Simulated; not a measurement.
# Ir(111) with 4 layers of random Ir-Os, 2x2: scattering by chemical disorder, part 2 of 2

Aim: the residual resistivity of a random alloy, from Ir(111) with 4 layers of random Ir-Os, 2x2 and longer regions.

unnamed code; plane-wave DFT, PBE, PAW files; ballistic transport by layer matching (Landauer), zero bias; PAW set soft_1.

So far. Step 2 (With 4 alloy layers): Over the solved energies the transmission per spin lies between 3.70 and 3.78, out of 6.05 channels of the lead on average (up to 6.26). The log calls the step of a lead's potential too much.

**3. With 8 alloy layers**

System of this step: Ir(111) with 8 layers of random Ir-Os, 2x2. The cell holds 56 atoms: 32 Ir and 24 Os. Its edges and angles: a = 5.430 Å, b = 5.430 Å, c = 31.073 Å, α = 87.5°, β = 92.5°, γ = 120.0°. It derives from Ir. Regions: lead, 24 atoms (24 Ir); scattering region, 32 atoms (8 Ir and 24 Os). The structure is stacked along c, and the current runs across the ab planes.

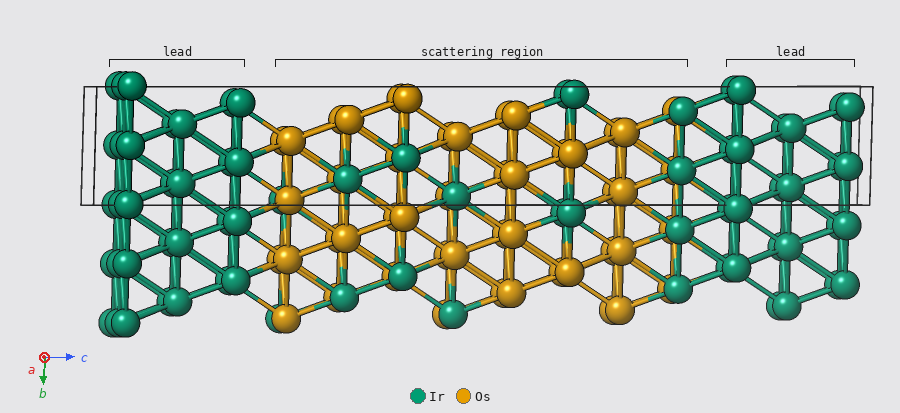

The cell of this step (iridium teal, osmium orange). 1×2×1 cells are drawn. Some periodic images of atoms are drawn too.

input.yaml

```yaml
crystal:
  lattice:
    - [5.4297315514, 0.0, 0.0]
    - [-2.7148657757, 4.7022854592, 0.0]
    - [-1.3574328878, 0.7837142432, 31.0335007294]
  atoms:
    - { symbol: Ir, position: [0.005952381, 0.994047619, 0.0357142857] }
    - { symbol: Ir, position: [0.005952381, 0.494047619, 0.0357142857] }
    - { symbol: Ir, position: [0.505952381, 0.994047619, 0.0357142857] }
    - { symbol: Ir, position: [0.505952381, 0.494047619, 0.0357142857] }
    - { symbol: Ir, position: [0.1845238095, 0.3154761905, 0.1071428571] }
    - { symbol: Ir, position: [0.1845238095, 0.8154761905, 0.1071428571] }
    - { symbol: Ir, position: [0.6845238095, 0.3154761905, 0.1071428571] }
    - { symbol: Ir, position: [0.6845238095, 0.8154761905, 0.1071428571] }
    - { symbol: Ir, position: [0.3630952381, 0.1369047619, 0.1785714286] }
    - { symbol: Ir, position: [0.3630952381, 0.6369047619, 0.1785714286] }
    - { symbol: Ir, position: [0.8630952381, 0.1369047619, 0.1785714286] }
    - { symbol: Ir, position: [0.8630952381, 0.6369047619, 0.1785714286] }
    - { symbol: Ir, position: [0.0416666667, 0.9583333333, 0.25] }
    - { symbol: Os, position: [0.0416666667, 0.4583333333, 0.25] }
    - { symbol: Os, position: [0.5416666667, 0.9583333333, 0.25] }
    - { symbol: Os, position: [0.5416666667, 0.4583333333, 0.25] }
    - { symbol: Os, position: [0.2202380952, 0.2797619048, 0.3214285714] }
    - { symbol: Os, position: [0.2202380952, 0.7797619048, 0.3214285714] }
    - { symbol: Os, position: [0.7202380952, 0.2797619048, 0.3214285714] }
    - { symbol: Ir, position: [0.7202380952, 0.7797619048, 0.3214285714] }
    - { symbol: Os, position: [0.3988095238, 0.1011904762, 0.3928571429] }
    - { symbol: Os, position: [0.3988095238, 0.6011904762, 0.3928571429] }
    - { symbol: Os, position: [0.8988095238, 0.1011904762, 0.3928571429] }
    - { symbol: Ir, position: [0.8988095238, 0.6011904762, 0.3928571429] }
    - { symbol: Os, position: [0.0773809524, 0.9226190476, 0.4642857143] }
    - { symbol: Os, position: [0.0773809524, 0.4226190476, 0.4642857143] }
    - { symbol: Ir, position: [0.5773809524, 0.9226190476, 0.4642857143] }
    - { symbol: Os, position: [0.5773809524, 0.4226190476, 0.4642857143] }
    - { symbol: Os, position: [0.255952381, 0.244047619, 0.5357142857] }
    - { symbol: Os, position: [0.255952381, 0.744047619, 0.5357142857] }
    - { symbol: Os, position: [0.755952381, 0.244047619, 0.5357142857] }
    - { symbol: Os, position: [0.755952381, 0.744047619, 0.5357142857] }
    - { symbol: Ir, position: [0.4345238095, 0.0654761905, 0.6071428571] }
    - { symbol: Os, position: [0.4345238095, 0.5654761905, 0.6071428571] }
    - { symbol: Ir, position: [0.9345238095, 0.0654761905, 0.6071428571] }
    - { symbol: Os, position: [0.9345238095, 0.5654761905, 0.6071428571] }
    - { symbol: Os, position: [0.1130952381, 0.8869047619, 0.6785714286] }
    - { symbol: Os, position: [0.1130952381, 0.3869047619, 0.6785714286] }
    - { symbol: Os, position: [0.6130952381, 0.8869047619, 0.6785714286] }
    - { symbol: Os, position: [0.6130952381, 0.3869047619, 0.6785714286] }
    - { symbol: Os, position: [0.2916666667, 0.2083333333, 0.75] }
    - { symbol: Os, position: [0.2916666667, 0.7083333333, 0.75] }
    - { symbol: Ir, position: [0.7916666667, 0.2083333333, 0.75] }
    - { symbol: Ir, position: [0.7916666667, 0.7083333333, 0.75] }
    - { symbol: Ir, position: [0.4702380952, 0.0297619048, 0.8214285714] }
    - { symbol: Ir, position: [0.4702380952, 0.5297619048, 0.8214285714] }
    - { symbol: Ir, position: [0.9702380952, 0.0297619048, 0.8214285714] }
    - { symbol: Ir, position: [0.9702380952, 0.5297619048, 0.8214285714] }
    - { symbol: Ir, position: [0.1488095238, 0.8511904762, 0.8928571429] }
    - { symbol: Ir, position: [0.1488095238, 0.3511904762, 0.8928571429] }
    - { symbol: Ir, position: [0.6488095238, 0.8511904762, 0.8928571429] }
    - { symbol: Ir, position: [0.6488095238, 0.3511904762, 0.8928571429] }
    - { symbol: Ir, position: [0.3273809524, 0.1726190476, 0.9642857143] }
    - { symbol: Ir, position: [0.3273809524, 0.6726190476, 0.9642857143] }
    - { symbol: Ir, position: [0.8273809524, 0.1726190476, 0.9642857143] }
    - { symbol: Ir, position: [0.8273809524, 0.6726190476, 0.9642857143] }
kpoints:
  mp_grid: { grid: [5, 5, 1] }
hamiltonian:
  xc: pbe
  pseudopotentials: { kind: paw, paw: { folder: soft_1 } }
scf:
  occupations: { method: fermi_dirac, width: 0.1 }
output:
  transmission:
    leads: [[0, 4]]
    kmesh: [10, 10]
    e_range: [-0.05, 0.05]
    de: 0.05
  write_potential: true
  write_density: true
  volumetric_format: npy
```

The run is started by

```bash
> dft run input.yaml --threads 8 --pin off --max-ram 15360MiB --backend cpu --events-out ev --progress --plain --runs-dir out
```

Numbers of over 12 decimals in the logs are rounded to 6 here.

Output:

```text
[...]
Crystal: 56 atoms, lattice volume = 792.352 Å³
Basis set: ecut = 420 eV, 15385 PW (Γ)
Bands: 557, of which v1, the nominal top of the filled ones, is band 464 counted from 1 (463 counted from 0)
Symmetry: 1 space group operations
[...]
k-points: 13 of 25 (time reversal used)
[...]
SCF iter   1: F=—  HF=-655245.831610 eV  |F-HF|=—  |Δ(HF+E_count)|=         —  Δρ=5.59e-2  dr2=2.58e2  ethr=3.10e-3  ⟨swp⟩=5.0  Hψ=23191  notcnv=0  defer=71
[...]
SCF iter  10: F=-655238.710855 eV  HF=-655238.710855 eV  |F-HF|=1.11e-8  |Δ(HF+E_count)|=   9.08e-9  Δρ=2.86e-7  dr2=1.14e-8  ethr=1.08e-11  ⟨swp⟩=7.1  Hψ=15740  notcnv=0
SCF 1 converged in 10 iterations: F = -655238.710855 eV  dr2 = 1.14e-8
[...]
transmission: 304 of 2964 steps passed
transmission: 604 of 2964 steps passed
[...]
transmission: 2964 of 2964 steps passed
SCF converged after 10 iterations
Free energy (F): -655238.710855 eV
[...]
Internal energy: -655237.146357 eV  (E = F + TS)
E sigma→0 (E₀):  -655237.928606 eV
Entropy (-TS):   -1.564498 eV (-27.937 meV/atom)
Fermi energy:    25.692257 eV
[...]
--- Band table (eV; the first three rows and the last of 13) ---
  k-point 0: bands = [... 460 lower, 26.5950, 26.5968, 26.6531, 26.6554, 26.6600, 26.7149, 26.7219, 26.7233, ... 89 higher]
  k-point 1: bands = [... 460 lower, 26.1059, 26.1265, 26.1619, 26.2053, 26.2263, 26.2331, 26.2627, 26.3010, ... 89 higher]
  k-point 2: bands = [... 460 lower, 25.2744, 25.2987, 25.3264, 25.3555, 25.3745, 25.4036, 25.4869, 25.4995, ... 89 higher]
  k-point 12: bands = [... 460 lower, 25.6282, 25.6817, 25.7262, 25.7474, 25.7950, 25.8270, 25.8398, 25.8557, ... 89 higher]
--- Transmission ---
  basis      : 223 plane waves across, 57 finite elements along
  points     : 52, standing for a mesh of 10 x 10
[...]
channels       : 6.020000e0 a spin
[...]
junction   : crystal 0 to crystal 0, 0.70 to 29.51 Å
    transmission   : 3.221002e0 a spin
[...]
```

Wall time 4.4 min (8 threads of Intel Xeon Platinum 8223CL at 3.00GHz (Skylake/Cascade Lake), shared host); peak memory 8.3 GiB; 29 min of CPU time.

This step gave:

* free energy: -655238.7109 eV
* energy at zero smearing: -655237.9286 eV
* Fermi energy: 25.69 eV
* transmission per spin nearest the Fermi level: 3.221
* open channels per spin nearest the Fermi level: 6.02
* step of the lead's potential: 35.2 meV

Per spin. The transmission, zone mean by energy, zero at the Fermi level:

```
energy (eV)  transmission, zone mean
    -0.0500                     3.30
     0.0000                     3.22
     0.0500                     3.26
```

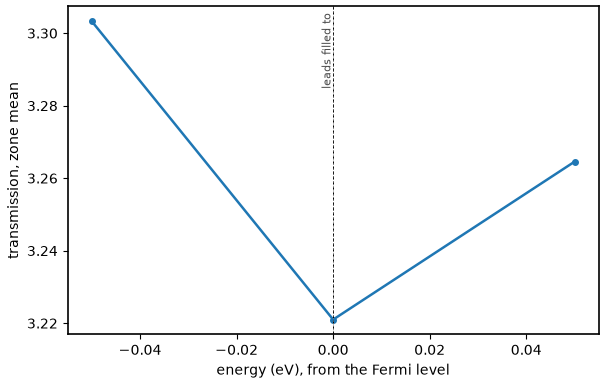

Transmission, zone mean, plotted against energy.

Over the solved energies the transmission per spin lies between 3.22 and 3.30, out of 6.06 channels of the lead on average (up to 6.26). The log calls the step of a lead's potential too much.

**4. With 12 alloy layers**

System of this step: Ir(111) with 12 layers of random Ir-Os, 2x2. The cell holds 72 atoms: 36 Ir and 36 Os. Its edges and angles: a = 5.430 Å, b = 5.430 Å, c = 39.900 Å, α = 90.0°, β = 90.0°, γ = 120.0°. It derives from Ir. Regions: lead, 24 atoms (24 Ir); scattering region, 48 atoms (36 Os and 12 Ir). The structure is stacked along c, and the current runs across the ab planes.

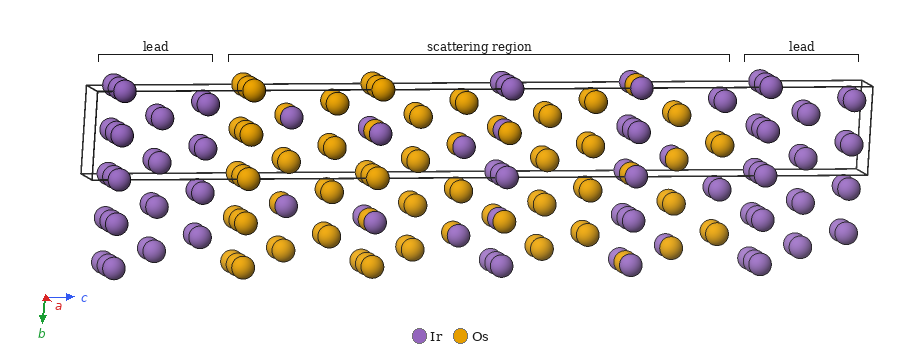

The cell of this step (iridium purple, osmium orange). 1×2×1 cells are drawn. Some periodic images of atoms are drawn too.

input.yaml

```yaml
crystal:
  lattice:
    - [5.4297315514, 0.0, 0.0]
    - [-2.7148657757, 4.7022854592, 0.0]
    - [0.0, 0.0, 39.9002152235]
  atoms:
    - { symbol: Ir, position: [0.0, 0.0, 0.0277777778] }
    - { symbol: Ir, position: [0.0, 0.5, 0.0277777778] }
    - { symbol: Ir, position: [0.5, 0.0, 0.0277777778] }
    - { symbol: Ir, position: [0.5, 0.5, 0.0277777778] }
    - { symbol: Ir, position: [0.1666666667, 0.3333333333, 0.0833333333] }
    - { symbol: Ir, position: [0.1666666667, 0.8333333333, 0.0833333333] }
    - { symbol: Ir, position: [0.6666666667, 0.3333333333, 0.0833333333] }
    - { symbol: Ir, position: [0.6666666667, 0.8333333333, 0.0833333333] }
    - { symbol: Ir, position: [0.3333333333, 0.1666666667, 0.1388888889] }
    - { symbol: Ir, position: [0.3333333333, 0.6666666667, 0.1388888889] }
    - { symbol: Ir, position: [0.8333333333, 0.1666666667, 0.1388888889] }
    - { symbol: Ir, position: [0.8333333333, 0.6666666667, 0.1388888889] }
    - { symbol: Os, position: [0.0, 0.0, 0.1944444444] }
    - { symbol: Os, position: [0.0, 0.5, 0.1944444444] }
    - { symbol: Os, position: [0.5, 0.0, 0.1944444444] }
    - { symbol: Os, position: [0.5, 0.5, 0.1944444444] }
    - { symbol: Os, position: [0.1666666667, 0.3333333333, 0.25] }
    - { symbol: Os, position: [0.1666666667, 0.8333333333, 0.25] }
    - { symbol: Ir, position: [0.6666666667, 0.3333333333, 0.25] }
    - { symbol: Os, position: [0.6666666667, 0.8333333333, 0.25] }
    - { symbol: Os, position: [0.3333333333, 0.1666666667, 0.3055555556] }
    - { symbol: Os, position: [0.3333333333, 0.6666666667, 0.3055555556] }
    - { symbol: Os, position: [0.8333333333, 0.1666666667, 0.3055555556] }
    - { symbol: Os, position: [0.8333333333, 0.6666666667, 0.3055555556] }
    - { symbol: Os, position: [0.0, 0.0, 0.3611111111] }
    - { symbol: Ir, position: [0.0, 0.5, 0.3611111111] }
    - { symbol: Os, position: [0.5, 0.0, 0.3611111111] }
    - { symbol: Os, position: [0.5, 0.5, 0.3611111111] }
    - { symbol: Os, position: [0.1666666667, 0.3333333333, 0.4166666667] }
    - { symbol: Os, position: [0.1666666667, 0.8333333333, 0.4166666667] }
    - { symbol: Os, position: [0.6666666667, 0.3333333333, 0.4166666667] }
    - { symbol: Os, position: [0.6666666667, 0.8333333333, 0.4166666667] }
    - { symbol: Os, position: [0.3333333333, 0.1666666667, 0.4722222222] }
    - { symbol: Os, position: [0.3333333333, 0.6666666667, 0.4722222222] }
    - { symbol: Os, position: [0.8333333333, 0.1666666667, 0.4722222222] }
    - { symbol: Ir, position: [0.8333333333, 0.6666666667, 0.4722222222] }
    - { symbol: Ir, position: [0.0, 0.0, 0.5277777778] }
    - { symbol: Os, position: [0.0, 0.5, 0.5277777778] }
    - { symbol: Ir, position: [0.5, 0.0, 0.5277777778] }
    - { symbol: Ir, position: [0.5, 0.5, 0.5277777778] }
    - { symbol: Os, position: [0.1666666667, 0.3333333333, 0.5833333333] }
    - { symbol: Os, position: [0.1666666667, 0.8333333333, 0.5833333333] }
    - { symbol: Os, position: [0.6666666667, 0.3333333333, 0.5833333333] }
    - { symbol: Os, position: [0.6666666667, 0.8333333333, 0.5833333333] }
    - { symbol: Os, position: [0.3333333333, 0.1666666667, 0.6388888889] }
    - { symbol: Os, position: [0.3333333333, 0.6666666667, 0.6388888889] }
    - { symbol: Os, position: [0.8333333333, 0.1666666667, 0.6388888889] }
    - { symbol: Os, position: [0.8333333333, 0.6666666667, 0.6388888889] }
    - { symbol: Ir, position: [0.0, 0.0, 0.6944444444] }
    - { symbol: Ir, position: [0.0, 0.5, 0.6944444444] }
    - { symbol: Os, position: [0.5, 0.0, 0.6944444444] }
    - { symbol: Ir, position: [0.5, 0.5, 0.6944444444] }
    - { symbol: Os, position: [0.1666666667, 0.3333333333, 0.75] }
    - { symbol: Ir, position: [0.1666666667, 0.8333333333, 0.75] }
    - { symbol: Os, position: [0.6666666667, 0.3333333333, 0.75] }
    - { symbol: Os, position: [0.6666666667, 0.8333333333, 0.75] }
    - { symbol: Ir, position: [0.3333333333, 0.1666666667, 0.8055555556] }
    - { symbol: Os, position: [0.3333333333, 0.6666666667, 0.8055555556] }
    - { symbol: Ir, position: [0.8333333333, 0.1666666667, 0.8055555556] }
    - { symbol: Os, position: [0.8333333333, 0.6666666667, 0.8055555556] }
    - { symbol: Ir, position: [0.0, 0.0, 0.8611111111] }
    - { symbol: Ir, position: [0.0, 0.5, 0.8611111111] }
    - { symbol: Ir, position: [0.5, 0.0, 0.8611111111] }
    - { symbol: Ir, position: [0.5, 0.5, 0.8611111111] }
    - { symbol: Ir, position: [0.1666666667, 0.3333333333, 0.9166666667] }
    - { symbol: Ir, position: [0.1666666667, 0.8333333333, 0.9166666667] }
    - { symbol: Ir, position: [0.6666666667, 0.3333333333, 0.9166666667] }
    - { symbol: Ir, position: [0.6666666667, 0.8333333333, 0.9166666667] }
    - { symbol: Ir, position: [0.3333333333, 0.1666666667, 0.9722222222] }
    - { symbol: Ir, position: [0.3333333333, 0.6666666667, 0.9722222222] }
    - { symbol: Ir, position: [0.8333333333, 0.1666666667, 0.9722222222] }
    - { symbol: Ir, position: [0.8333333333, 0.6666666667, 0.9722222222] }
kpoints:
  mp_grid: { grid: [5, 5, 1] }
hamiltonian:
  xc: pbe
  pseudopotentials: { kind: paw, paw: { folder: soft_1 } }
scf:
  occupations: { method: fermi_dirac, width: 0.1 }
output:
  transmission:
    leads: [[0, 4]]
    kmesh: [10, 10]
    e_range: [-0.05, 0.05]
    de: 0.05
  write_potential: true
  write_density: true
  volumetric_format: npy
```

Output:

```text
[...]
Crystal: 72 atoms, lattice volume = 1018.738 Å³
Basis set: ecut = 420 eV, 19879 PW (Γ)
Bands: 713, of which v1, the nominal top of the filled ones, is band 594 counted from 1 (593 counted from 0)
Symmetry: 1 space group operations
[...]
k-points: 13 of 25 (time reversal used)
[...]
SCF iter   1: F=—  HF=-839625.314903 eV  |F-HF|=—  |Δ(HF+E_count)|=         —  Δρ=5.66e-2  dr2=4.78e2  ethr=3.10e-3  ⟨swp⟩=5.0  Hψ=29899  notcnv=0  defer=71
[...]
SCF iter  10: F=-839615.771977 eV  HF=-839615.771977 eV  |F-HF|=2.43e-8  |Δ(HF+E_count)|=   1.63e-8  Δρ=4.70e-7  dr2=2.57e-8  ethr=8.42e-12  ⟨swp⟩=6.8  Hψ=24847  notcnv=0
SCF 1 converged in 10 iterations: F = -839615.771977 eV  dr2 = 2.57e-8
[...]
transmission: 380 of 3796 steps passed
transmission: 768 of 3796 steps passed
[...]
transmission: 3796 of 3796 steps passed
SCF converged after 10 iterations
Free energy (F): -839615.771977 eV
[...]
Internal energy: -839613.768968 eV  (E = F + TS)
E sigma→0 (E₀):  -839614.770473 eV
Entropy (-TS):   -2.003009 eV (-27.820 meV/atom)
Fermi energy:    25.675794 eV
[...]
--- Band table (eV; the first three rows and the last of 13) ---
  k-point 0: bands = [... 590 lower, 26.5520, 26.5768, 26.5773, 26.5802, 26.6057, 26.6360, 26.6404, 26.6431, ... 115 higher]
  k-point 1: bands = [... 590 lower, 26.1062, 26.1429, 26.1657, 26.2014, 26.2195, 26.2323, 26.2430, 26.2685, ... 115 higher]
  k-point 2: bands = [... 590 lower, 25.2760, 25.3124, 25.3572, 25.3976, 25.4150, 25.4327, 25.4663, 25.4833, ... 115 higher]
  k-point 12: bands = [... 590 lower, 25.6374, 25.7038, 25.7257, 25.7624, 25.7812, 25.7930, 25.8063, 25.8163, ... 115 higher]
--- Transmission ---
  basis      : 223 plane waves across, 73 finite elements along
  points     : 52, standing for a mesh of 10 x 10
[...]
channels       : 6.020000e0 a spin
[...]
junction   : crystal 0 to crystal 0, 0.70 to 38.38 Å
    transmission   : 2.756253e0 a spin
[...]
```

Elapsed: 7.2 min, on 8 threads; peak memory 9.9 GiB.

Numbers from this step:

| Property | Result |
| --- | --- |
| free energy | -839615.7720 eV |
| energy at zero smearing | -839614.7705 eV |
| Fermi energy | 25.68 eV |
| transmission per spin nearest the Fermi level | 2.756 |
| step of the lead's potential | 34 meV |

Per spin. Table of transmission, zone mean by energy, zero at the Fermi level:

```
energy (eV)  transmission, zone mean
    -0.0500                     2.71
     0.0000                     2.76
     0.0500                     2.85
```

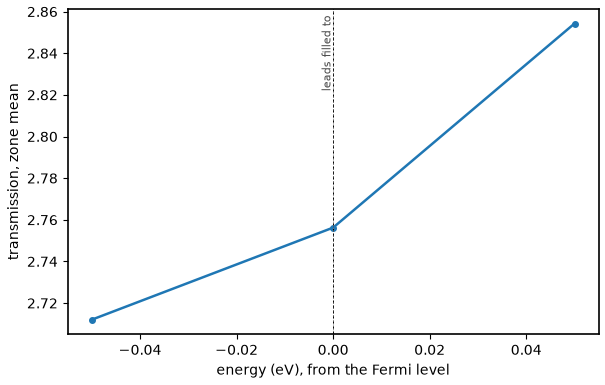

Transmission, zone mean, plotted against energy.

Over the solved energies the transmission per spin lies between 2.71 and 2.85, out of 6.06 channels of the lead on average (up to 6.26). The log calls the step of a lead's potential too much.

**5. Resistance against length**

This step: plane-wave DFT, PBE, PAW files; ballistic transport by layer matching (Landauer), zero bias; residual resistivity from the slope of the area resistance, atoms on the host's lattice; PAW set soft_1.

This step gave:

* resistivity: 17.30 µΩ cm
* intercept: 0.1757 fΩ m²
* scatter about the fit: 0.01156 fΩ m²

Resistance, by row:

```
run  length (Å)      T  channels N  RA (fΩ m²)
 n4       8.867  3.735       6.047      0.3373
 n8       17.73  3.263        6.06      0.4661
n12        26.6  2.774        6.06      0.6441
```

Area resistance against length of the alloy:

```
length of the alloy (Å)  area resistance (fΩ m²)
                   8.87                    0.337
                  17.73                    0.466
                  26.60                    0.644
```

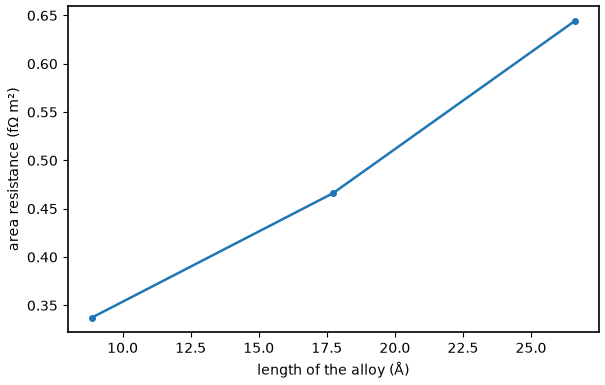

Area resistance, plotted against length of the alloy.

The area resistance goes from 0.34 to 0.64 fΩ m² between 8.9 and 26.6 Å, a slope of 17 µΩ cm.

By hand from the end points: (0.6441 − 0.3373) fΩ m² / (26.60 − 8.87) Å = 17 µΩ cm, since 1 fΩ m² per Å is 1000 µΩ cm.

**6. Results**

| Quantity | Value |
| --- | --- |
| resistivity from the slope | 17.3 µΩ cm |
| area resistance over 8.87 Å | 0.337 fΩ m² |
| area resistance over 17.7 Å | 0.466 fΩ m² |
| area resistance over 26.6 Å | 0.644 fΩ m² |

**Reading.** The slope gives 17 µΩ cm. The points scatter by 0.012 fΩ m² about the line, with one random draw a length in a 2x2 cell, so the slope is a rough value. Read with a model of isotropic scattering on a spherical Fermi surface and the lead's 1.8×10¹⁵ S/m², this slope means a mean free path near 24 Å (a rough figure, since the alloy's own channel count differs); over these lengths the model's slope is 1.04 times its bulk resistivity, which would be 17 µΩ cm. The atoms sit on the host's lattice, so scattering by size misfit is left out. With 75 % of Os, whose own structure is another, this is a hypothetical phase. Spin-orbit coupling is left out, which matters for Ir and Os. A lead's potential steps by up to 36 meV from period to period, which the log calls too much, so longer leads could move the result.

[Logs are printed without paths, hosts, clocks, repeated set-up lines and the standing remarks that a program may print on its own settings, such as how far it seeks lower states.]

[Hosts, paths, dates, database ids (printed as entryN), source tags and the programs' standing remarks are cut or masked in the printed files.]
